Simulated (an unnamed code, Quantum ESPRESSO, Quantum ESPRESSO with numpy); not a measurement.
# Sr2SeS (invented, CuAu-ordered zincblende type): band edges in two programs, part 3 of 5

How far can the band-edge numbers of Sr2SeS (invented, CuAu-ordered zincblende type) be trusted? Compute them twice, with different programs.

Quantum ESPRESSO 7.5 and the unnamed code; DFT LDA, scalar-relativistic, plane waves, GBRV ultrasoft pseudopotentials (the session's first sound run).

So far, gap on the ground-state mesh (eV): step 2 (ground state, Quantum ESPRESSO) 2.60.

## (4) Effective masses, Quantum ESPRESSO

The curvature is taken from levels at small steps around each extremum, in 13 directions and at two step lengths.

File bands.in:

```
 &control
  verbosity = 'high'
    calculation='bands',
    prefix='x',
    outdir='./tmp',
    pseudo_dir='./pseudo',
 /
 &system
  nbnd = 26
    ibrav=0,
    nat=4,
    ntyp=3,
    ecutwfc=40.0,
    ecutrho=240.0,
    occupations='fixed',
 /
 &electrons
  diago_full_acc = .true.
  diago_thr_init = 1.0d-9
    conv_thr=1.0d-12,
    mixing_beta=0.7,
    electron_maxstep=100,
 /
ATOMIC_SPECIES
 S      32.0600  S.upf
 Se     78.9710  Se.upf
 Sr     87.6200  Sr.upf
CELL_PARAMETERS angstrom
     4.695997704    0.000000000    0.000000000
     0.000000000    4.695997704    0.000000000
     0.000000000    0.000000000    6.643879119
ATOMIC_POSITIONS crystal
 S      0.000000000   0.000000000   0.000000000
 Se     0.500000000   0.500000000   0.500000000
 Sr     0.000000000   0.500000000   0.237916305
 Sr     0.500000000   0.000000000   0.762083695
K_POINTS crystal
 212
   0.000000000  0.000000000  0.000000000 1
   0.005979130  0.000000000  0.000000000 1
   0.000000000  0.005979130  0.000000000 1
   0.000000000  0.000000000  0.008459250 1
   0.004227883  0.004227883  0.000000000 1
   0.004227883 -0.004227883  0.000000000 1
   0.004227883  0.000000000  0.005981593 1
   0.004227883  0.000000000 -0.005981593 1
      [... 204 more points cut here ...]
```

Launch:

```
> OMP_NUM_THREADS=1 mpirun -n 4 pw.x -nk 4 -in bands.in > bands.out
```

What it wrote:

```text
[banner, memory and clock lines left out]
Program PWSCF v.7.5

     Atomic positions and unit cell read from directory:
     ./tmp/x.save/

     Message from routine setup:
     using ibrav=0 with symmetry is DISCOURAGED, use correct ibrav instead

     G-vector sticks info

     bravais-lattice index     =            0
     lattice parameter (alat)  =       8.8741  a.u.
     unit-cell volume          =     988.7217 (a.u.)^3
     number of atoms/cell      =            4
     number of atomic types    =            3
     number of electrons       =        32.00
     number of Kohn-Sham states=           26
     kinetic-energy cutoff     =      40.0000  Ry
     charge density cutoff     =     240.0000  Ry
     Exchange-correlation= SLA  PZ   NOGX NOGC
                           (   1   1   0   0   0   0   0)

     celldm(1)=   8.874150  celldm(2)=   0.000000  celldm(3)=   0.000000
     celldm(4)=   0.000000  celldm(5)=   0.000000  celldm(6)=   0.000000

     crystal axes: (cart. coord. in units of alat)
               a(1) = (   1.000000   0.000000   0.000000 )
               a(2) = (   0.000000   1.000000   0.000000 )
               a(3) = (   0.000000   0.000000   1.414796 )

     reciprocal axes: (cart. coord. in units 2 pi/alat)
               b(1) = (  1.000000  0.000000  0.000000 )
               b(2) = (  0.000000  1.000000  0.000000 )
               b(3) = (  0.000000  0.000000  0.706816 )

     PseudoPot. # 1 for S  read from file:
     ./pseudo/S.upf
     Pseudo is Ultrasoft + core correction, Zval =  6.0
     Using radial grid of  907 points,  6 beta functions with:
                l(1) =   0
                l(2) =   0
                l(3) =   1
                l(4) =   1
                l(5) =   2
                l(6) =   2
     Q(r) pseudized with  8 coefficients,  rinner =    1.300   1.300   1.300
                                                       1.300   1.300

     PseudoPot. # 2 for Se read from file:
     ./pseudo/Se.upf
     Pseudo is Ultrasoft + core correction, Zval =  6.0
     Using radial grid of  877 points,  6 beta functions with:
                l(1) =   0
                l(2) =   0
                l(3) =   1
                l(4) =   1
                l(5) =   2
                l(6) =   2
     Q(r) pseudized with  8 coefficients,  rinner =    1.300   1.300   1.300
                                                       1.300   1.300

     PseudoPot. # 3 for Sr read from file:
     ./pseudo/Sr.upf
     Pseudo is Ultrasoft + core correction, Zval = 10.0
     Using radial grid of  883 points,  6 beta functions with:
                l(1) =   0
                l(2) =   0
                l(3) =   1
                l(4) =   1
                l(5) =   2
                l(6) =   2
     Q(r) pseudized with  6 coefficients,  rinner =    1.400   1.400   1.400
                                                       1.400   1.400

     atomic species   valence    mass     pseudopotential
     S                 6.00    32.06000     S ( 1.00)
     Se                6.00    78.97100     Se( 1.00)
     Sr               10.00    87.62000     Sr( 1.00)

      8 Sym. Ops. (no inversion) found

   Cartesian axes

     site n.     atom                  positions (alat units)
         1        S      tau(   1) = (   0.0000000   0.0000000   0.0000000  )
         2        Se     tau(   2) = (   0.5000000   0.5000000   0.7073980  )
         3        Sr     tau(   3) = (   0.0000000   0.5000000   0.3366031  )
         4        Sr     tau(   4) = (   0.5000000   0.0000000   1.0781930  )

   Crystallographic axes

     site n.     atom                  positions (cryst. coord.)
         1        S      tau(   1) = (  0.0000000  0.0000000  0.0000000  )
         2        Se     tau(   2) = (  0.5000000  0.5000000  0.5000000  )
         3        Sr     tau(   3) = (  0.0000000  0.5000000  0.2379163  )
         4        Sr     tau(   4) = (  0.5000000  0.0000000  0.7620837  )

     number of k points=   212
                       cart. coord. in units 2pi/alat
        k(    1) = (   0.0000000   0.0000000   0.0000000), wk =   0.0094340
        k(    2) = (   0.0059791   0.0000000   0.0000000), wk =   0.0094340
        k(    3) = (   0.0000000   0.0059791   0.0000000), wk =   0.0094340
        k(    4) = (   0.0000000   0.0000000   0.0059791), wk =   0.0094340
        k(    5) = (   0.0042279   0.0042279   0.0000000), wk =   0.0094340
        k(    6) = (   0.0042279  -0.0042279   0.0000000), wk =   0.0094340
        [...]

                       cryst. coord.
        k(    1) = (   0.0000000   0.0000000   0.0000000), wk =   0.0094340
        k(    2) = (   0.0059791   0.0000000   0.0000000), wk =   0.0094340
        k(    3) = (   0.0000000   0.0059791   0.0000000), wk =   0.0094340
        k(    4) = (   0.0000000   0.0000000   0.0084592), wk =   0.0094340
        k(    5) = (   0.0042279   0.0042279   0.0000000), wk =   0.0094340
        k(    6) = (   0.0042279  -0.0042279   0.0000000), wk =   0.0094340
        [...]

     Dense  grid:    61997 G-vectors     FFT dimensions: (  45,  45,  64)

     Smooth grid:    33807 G-vectors     FFT dimensions: (  36,  36,  54)

     Check: negative core charge=   -0.000003

     The potential is recalculated from file :
     ./tmp/x.save/charge-density

     negative rho (up, down):  1.322E-01 0.000E+00
     Starting wfcs are   34 randomized atomic wfcs

     Band Structure Calculation
     Davidson diagonalization with overlap

     Computing kpt #:     1  of    53 on this pool

     Computing kpt #:     2  of    53 on this pool

     Computing kpt #:     3  of    53 on this pool

     Computing kpt #:     4  of    53 on this pool

     Computing kpt #:     5  of    53 on this pool

     Computing kpt #:     6  of    53 on this pool

     Computing kpt #:     7  of    53 on this pool

     Computing kpt #:     8  of    53 on this pool
     c_bands:  1 eigenvalues not converged

     Computing kpt #:     9  of    53 on this pool

     Computing kpt #:    10  of    53 on this pool

     Computing kpt #:    11  of    53 on this pool

     Computing kpt #:    12  of    53 on this pool

     Computing kpt #:    13  of    53 on this pool

     Computing kpt #:    14  of    53 on this pool

     Computing kpt #:    15  of    53 on this pool

     Computing kpt #:    16  of    53 on this pool

[...]
c_bands:  1 eigenvalues not converged

[...]
Computing kpt #:    46  of    53 on this pool

     Computing kpt #:    47  of    53 on this pool

     Computing kpt #:    48  of    53 on this pool

     Computing kpt #:    49  of    53 on this pool

     Computing kpt #:    50  of    53 on this pool

     Computing kpt #:    51  of    53 on this pool

     Computing kpt #:    52  of    53 on this pool

     Computing kpt #:    53  of    53 on this pool

     ethr =  1.00E-09,  avg # of iterations = 55.3

     End of band structure calculation

          k = 0.0000 0.0000 0.0000 (  4185 PWs)   bands (ev):

   -30.2651 -30.2568 -12.5615 -12.3903 -12.3903 -12.3351 -12.3295 -12.3295
    -7.4412  -6.8504   1.4895   2.3332   2.3332   2.3953   2.8832   2.8832
     5.4793   6.2517   7.8204   8.5074   8.5507   9.6871   9.6871   9.9013
    10.7344  10.7713

          k = 0.0060 0.0000 0.0000 (  4185 PWs)   bands (ev):

   -30.2651 -30.2568 -12.5615 -12.3903 -12.3903 -12.3351 -12.3295 -12.3295
    -7.4411  -6.8504   1.4897   2.3329   2.3332   2.3953   2.8829   2.8832
     5.4800   6.2518   7.8204   8.5068   8.5506   9.6852   9.6878   9.9030
    10.7346  10.7711

          k = 0.0000 0.0060 0.0000 (  4185 PWs)   bands (ev):

   -30.2651 -30.2568 -12.5615 -12.3903 -12.3903 -12.3351 -12.3295 -12.3295
    -7.4411  -6.8504   1.4897   2.3329   2.3332   2.3953   2.8829   2.8832
     5.4800   6.2518   7.8204   8.5068   8.5506   9.6852   9.6878   9.9030
    10.7346  10.7711

          k = 0.0000 0.0000 0.0060 (  4185 PWs)   bands (ev):

   -30.2651 -30.2568 -12.5615 -12.3903 -12.3903 -12.3351 -12.3295 -12.3295
    -7.4411  -6.8505   1.4896   2.3332   2.3332   2.3949   2.8831   2.8831
     5.4801   6.2519   7.8209   8.5075   8.5499   9.6874   9.6874   9.9010
    10.7349  10.7715

     [... levels at further points cut ...]
          k =-0.4655-0.5345-0.0345 (  4214 PWs)   bands (ev):

   -30.2571 -30.2570 -12.5667 -12.5538 -12.4027 -12.3856 -12.3841 -12.3642
    -7.0893  -6.7072   1.4964   1.5056   2.7478   2.8043   2.8093   2.8489
     6.1322   6.3146   7.8148   7.8481   9.4808   9.6598   9.6842   9.8936
     9.9458  10.0740

     XML data file, pseudopotentials, collected wavefunctions
```

Numbers from this step:

```
gap                             : 2.596 eV
least direct gap at the extrema : 2.596 eV
```

Principal masses from central differences at 0.008 and 0.03 1/Å; none where several bands meet, where no mass tensor could be fitted or where the gap at the point is too small for a parabola; 0.04 and 0.08 1/Å away from Γ, extrapolated to zero step, since the plane-wave count jumps with k. Band extrema:

| band | point | k1 | k2 | k3 | valleys in the zone | degeneracy | E - E_VBM (eV) | direct gap there (eV) | m1 (m_e) | m2 (m_e) | m3 (m_e) | DOS mass of one valley (m_e) | conductivity mass (m_e) | non-parabolicity (1/eV) |
| --- | --- | --- | --- | --- | --- | --- | --- | --- | --- | --- | --- | --- | --- | --- |
| conduction | Γ | 0 | 0 | 0 | 1 | 1 | 2.596 | 2.596 | 0.313 | 0.336 | 0.336 | 0.328 | 0.328 | - |
| conduction | M | -0.5 | -0.5 | 0 | 1 | 1 | 3.24 | 3.264 | 2.49 | 2.49 | 3.48 | 2.78 | 2.75 | - |
| valence | Γ | 0 | 0 | 0 | 1 | 2 | 0 | 2.596 | - | - | - | - | - | - |
| valence | M | -0.5 | -0.5 | 0 | 1 | 1 | -0.0246 | 3.264 | 1.55 | 1.55 | 60.8 | 5.27 | 2.3 | - |

Cartesian directions of the cell. Directional masses, by row:

```csv
band,point,branch from the edge,offset from the edge (eV),m along 100 (m_e),m along 010 (m_e),m along 001 (m_e),m along 110 (m_e),m along 101 (m_e),m along 011 (m_e),m along 111 (m_e)
conduction,Γ,1,0,0.336,0.336,0.313,0.336,0.324,0.324,0.328
conduction,M,1,0,2.49,2.49,3.48,2.49,2.9,2.9,2.75
valence,Γ,1,0,10.2,10.2,3.28,3.28,4.96,4.96,3.27
valence,Γ,2,0,0.809,0.809,3.28,0.974,1.3,1.3,1.27
valence,M,1,0,1.54,1.54,53.4,1.55,3.03,3.03,2.3
valence,M,2,0.0401,9.69,9.69,0.896,37.7,1.63,1.63,2.56
valence,M,3,0.0401,3.61,3.61,0.896,2.81,1.44,1.44,1.64
```

The refined gap is 2.596 eV, within a few meV of the value on the ground-state mesh.

## (5) Transport from the interpolated bands, Quantum ESPRESSO

The bands are interpolated by star functions and summed on a fine mesh. With rigid bands and one relaxation time τ, the Seebeck coefficient is free of τ and the conductivities scale with it.

This step: DFT LDA, scalar-relativistic, plane waves, GBRV ultrasoft pseudopotentials (Quantum ESPRESSO with numpy post-processing).

Numbers from this step:

```yaml
hole_density_of_states_mass_at_300_k: 10.4 m_e, all valleys
electron_density_of_states_mass_at_300_k: 0.338 m_e, all valleys; rough where light
gap_used: 2.596 eV
```

Mean of the diagonal. Table of Seebeck coefficient by n-type doping:

```
n-type doping (cm^-3)  300 K (μV/K)  600 K (μV/K)  900 K (μV/K)
               1.0e17          -550          -641          -695
               1.0e18          -353          -443          -497
               3.0e18          -262          -350          -403
               1.0e19          -168          -250          -302
               3.0e19         -97.7          -165          -213
               1.0e20         -47.1           -90          -128
               3.0e20         -21.9           -46         -77.6
               1.0e21           -26         -52.6           -80
```

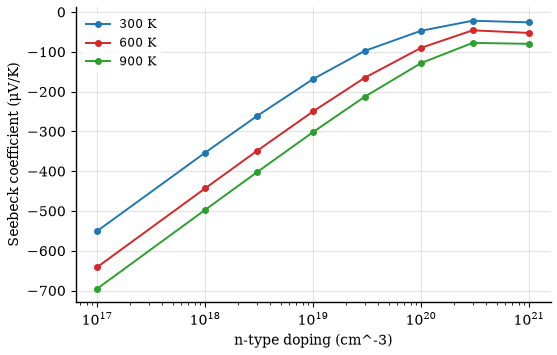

Seebeck coefficient, plotted against n-type doping.

Mean of the diagonal. Table of Seebeck coefficient by p-type doping:

```csv
p-type doping (cm^-3),300 K (μV/K),600 K (μV/K),900 K (μV/K)
1.0e17,1006,1082,1112
1.0e18,808,884,913
3.0e18,713,789,819
1.0e19,609,686,715
3.0e19,515,591,620
1.0e20,412,487,516
3.0e20,321,393,422
1.0e21,226,290,318
```

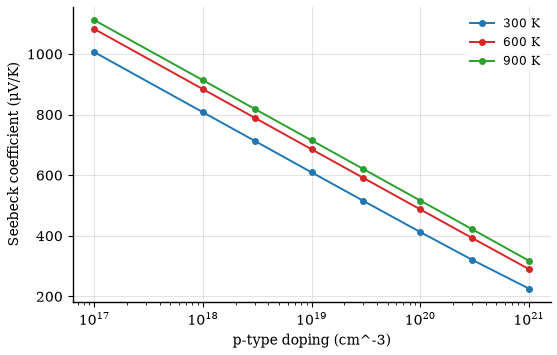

Seebeck coefficient, plotted against p-type doping.

Settings: bands on 12×12×10 points, 1094 star functions (5 a point), sums on 72×72×50; no shift of the gap.

## (6) Deformation potentials, Quantum ESPRESSO

Levels of different cells share no zero. Differences between bands need none; single edges are taken against the potential at the nuclei and a deep semicore band.

Numbers from this step:

```yaml
modulus_for_uniform_scaling_voigt: 35.1 GPa
conduction_volume_potential: 1.366 eV, from the deepest semicore band
valence_volume_potential: 3.258 eV, from the deepest semicore band
longitudinal_constants: 43.6, 43.6, 36.6 GPa, along x, y and z of the run's Cartesian frame, ions relaxed
effective_acoustic_potentials: 1.37, 3.88 eV, electrons and holes, as the scattering model takes them: the volume part, with a shear part where a uniaxial potential or b and d were obtained; below cubic symmetry the r.m.s. over the strain directions that were run, each counted once
bulk_modulus: 35.1 GPa
volume_deformation_potential_of_the_gap: -1.892 eV, dE_gap/dlnV
pressure_coefficient_of_the_gap: 54.9 meV/GPa
```

Central differences at +-0.01; hydro per unit volume strain; mean over a degenerate set; potential at the nuclei: smooth potential under a Gaussian of 0.2 Å, mean over atoms; neither reference gives absolute potentials. Deformation, by row:

```
strain        band  point  kx (Å⁻¹)  ky (Å⁻¹)  kz (Å⁻¹)  dE/d(strain), from the electrostatic potential at the nuclei (eV)  the same from the deepest semicore band (eV)  lowest branch less the mean (eV)  highest branch less the mean (eV)
 hydro  conduction      Γ         0         0         0                                                              0.291                                         1.366                                 -                                  -
 hydro  conduction      M    -0.669    -0.669         0                                                              2.313                                         3.388                                 -                                  -
 hydro     valence      Γ         0         0         0                                                              2.183                                         3.258                                 0                                  0
    xx  conduction      Γ         0         0         0                                                              0.362                                         1.446                                 -                                  -
    xx  conduction      M    -0.669    -0.669         0                                                              1.984                                         3.068                                 -                                  -
    xx     valence      Γ         0         0         0                                                              1.509                                         2.593                            -1.669                              1.669
    zz  conduction      Γ         0         0         0                                                               0.21                                         1.285                                 -                                  -
    zz  conduction      M    -0.669    -0.669         0                                                              3.047                                         4.121                                 -                                  -
    zz     valence      Γ         0         0         0                                                              3.458                                         4.533                                 0                                  0
```

One per cent more volume, by uniform scaling, moves the gap of 2.60 eV by -19 meV.

[end of part 3 of 5]

[Launcher and loader lines and one remark on files are left out of these logs.]

[Logs are printed without paths, hosts, clocks, repeated set-up lines and the standing remarks that a program may print on its own settings, such as how far it seeks lower states.]

[Hosts, paths, dates, database ids (printed as entryN), source tags and the programs' standing remarks are cut or masked in the printed files.]
